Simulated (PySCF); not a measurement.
# Excited-state calculation of C5H10OSi

- system: C5H10OSi, SMILES C=COC(=C)C[SiH3]
- method: TDDFT PBE0/def2-SVPD, vertical, gas phase, core orbitals frozen in the response (PySCF 2.14.0)

The geometry comes from this level: GFN2-xTB.

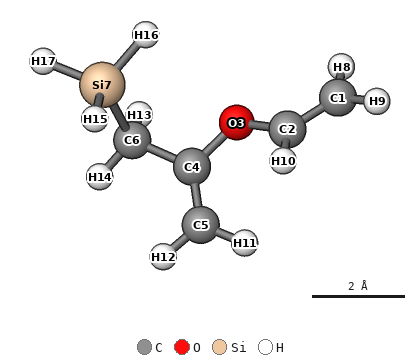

*The structure (ball-and-stick view, seen on its broad side; atoms are numbered from 1 in the order of the input).*

Bond lengths as drawn: C–C 1.32 to 1.49 Å, C–H 1.07 to 1.09 Å, C–O 1.36 to 1.37 Å, C–Si 1.91 Å and H–Si 1.46 to 1.47 Å.

Input file:
```
{"job": {"kind": "uv", "xc": "PBE0", "basis": "def2-SVPD", "nstates": 6, "ntriplets": 2}, "charge": 0, "multiplicity": 1}
C     -2.818091    -0.976637    -0.690816
C     -1.880384    -0.333047    -0.015216
O     -0.629142    -0.166789    -0.515577
C      0.196618     0.796562     0.006426
C     -0.215560     1.876603     0.659028
C      1.623508     0.457899    -0.259078
Si     2.135528    -1.075526     0.760407
H     -2.634373    -1.346499    -1.683428
H     -3.784473    -1.155125    -0.259787
H     -2.045818     0.049741     0.986195
H     -1.253651     2.105509     0.820547
H      0.496319     2.584871     1.037845
H      1.734795     0.225091    -1.318653
H      2.256017     1.314158    -0.035150
H      1.947365    -0.773693     2.181718
H      1.316677    -2.223391     0.376879
H      3.547667    -1.347697     0.484981
```

The first line tells a small driver script what to run in PySCF; the rest is the geometry in Å.

Command:
```bash
OMP_NUM_THREADS=1 python <driver script> task.json out
```

The program's output:
```
coarse grid: 14344 points
cycle   1  E = -560.3389143698  dE =  7.415e-01  |g| = 5.424e-01  |ddm| = 6.229e+00
cycle   2  E = -560.3140460479  dE =  2.487e-02  |g| = 6.490e-01  |ddm| = 1.830e+00
cycle   3  E = -560.4048524807  dE = -9.081e-02  |g| = 7.638e-02  |ddm| = 9.880e-01
cycle   4  E = -560.4060218702  dE = -1.169e-03  |g| = 2.918e-02  |ddm| = 1.501e-01
cycle   5  E = -560.4062421179  dE = -2.202e-04  |g| = 8.126e-03  |ddm| = 5.727e-02
cycle   6  E = -560.4062546751  dE = -1.256e-05  |g| = 4.070e-03  |ddm| = 1.628e-02
cycle   7  E = -560.4062583491  dE = -3.674e-06  |g| = 7.225e-04  |ddm| = 5.638e-03
final grid: 132896 points
cycle   8  E = -560.4882591848  dE = -3.399e-05  |g| = 1.032e-02  |ddm| = 1.500e-01
cycle   9  E = -560.4882336508  dE =  2.553e-05  |g| = 1.555e-02  |ddm| = 3.409e-02
cycle  10  E = -560.4882810739  dE = -4.742e-05  |g| = 1.950e-03  |ddm| = 1.900e-02
cycle  11  E = -560.4882820206  dE = -9.466e-07  |g| = 3.463e-04  |ddm| = 3.302e-03
cycle  12  E = -560.4882820479  dE = -2.735e-08  |g| = 1.360e-04  |ddm| = 6.986e-04
cycle  13  E = -560.4882820525  dE = -4.569e-09  |g| = 2.184e-05  |ddm| = 2.597e-04
cycle  14  E = -560.4882820526  dE = -1.196e-10  |g| = 6.940e-06  |ddm| = 6.311e-05
```

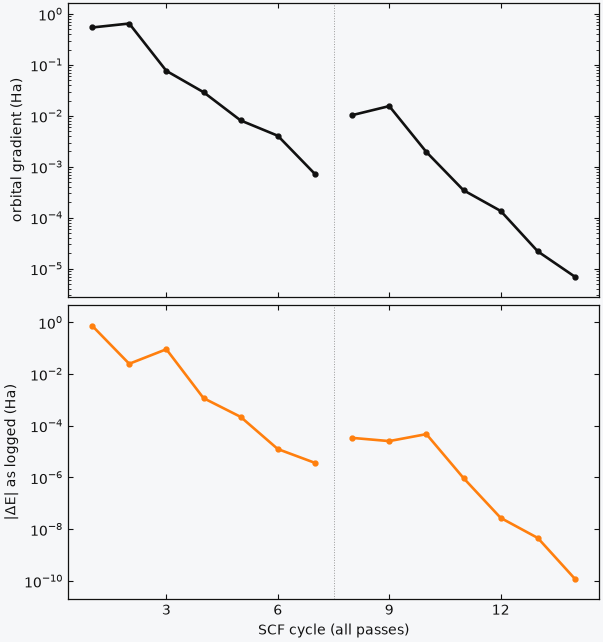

*Convergence of the self-consistent field: orbital gradient and size of the energy change against the SCF cycle. The dotted line marks the change from a coarse to the final integration grid.*

The first 7 cycles use a coarse grid, the final grid takes over at cycle 8, and the field converges after 14 cycles in all.

```
converged SCF energy = -560.4882820526

Static polarisability (au): isotropic 95.440, principal 75.165 98.509 112.647

Singlet excitations
state   eV       nm        f      main configurations
  1   5.8276    212.8   0.23656   H->L 0.93
  2   6.0448    205.1   0.01503   H->L+1 0.95
  3   6.3243    196.0   0.03362   H->L+2 0.78, H-1->L 0.17
  4   6.7322    184.2   0.05183   H->L+4 0.64, H->L+3 0.24
  5   6.7713    183.1   0.00267   H->L+3 0.68, H->L+4 0.23
  6   6.9816    177.6   0.23645   H-1->L 0.49, H->L+2 0.12, H->L+6 0.11

Triplet excitations (Tamm-Dancoff, eV): 4.0486 4.4164
```

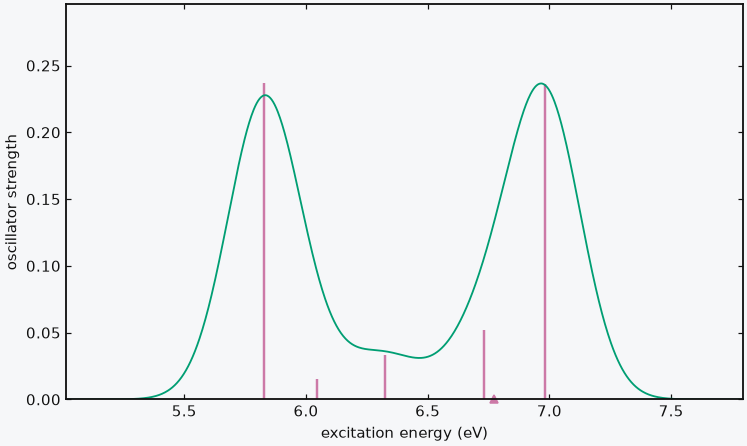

*Computed excitations as sticks (degenerate states added up, dark ones marked on the axis), with a Gaussian envelope of 0.35 eV full width at half maximum, scaled to the tallest.*

Of the 6 states the lowest lies at 5.83 eV (f = 0.237); the strongest line is at 5.83 eV, or 213 nm (f = 0.237).

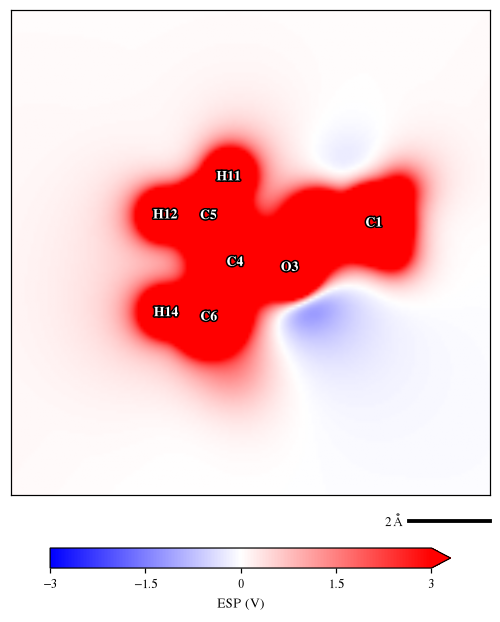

*Molecular electrostatic potential on the plane of atoms O3, C4 and C5.*

Atoms in the plane: C, O and H.

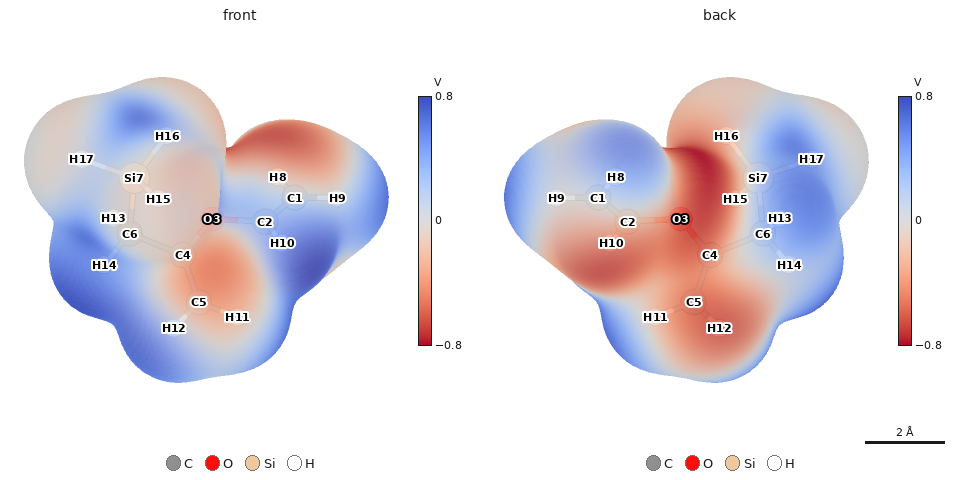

*The electrostatic potential painted on the density surface at 0.001 e/bohr³, seen at a tilt and from behind; red is negative and blue positive.*

Its dipole moment is 0.63 D.

Key numbers:

| quantity | value |
| --- | --- |
| outcome | converged |
| total energy | −560.488282 hartree |
| HOMO | −6.59 eV |
| LUMO | 0.01 eV |
| dipole moment | 0.63 D |
| mean polarisability | 95.44 a.u. |
| lowest singlet excitation | 5.83 eV |
| hardware | 1 CPU thread, shared host |
| wall time | 40 s |
| peak memory | 0.93 GiB |

Hardware used: one thread of Arm Neoverse V2. The machine was shared with other jobs.
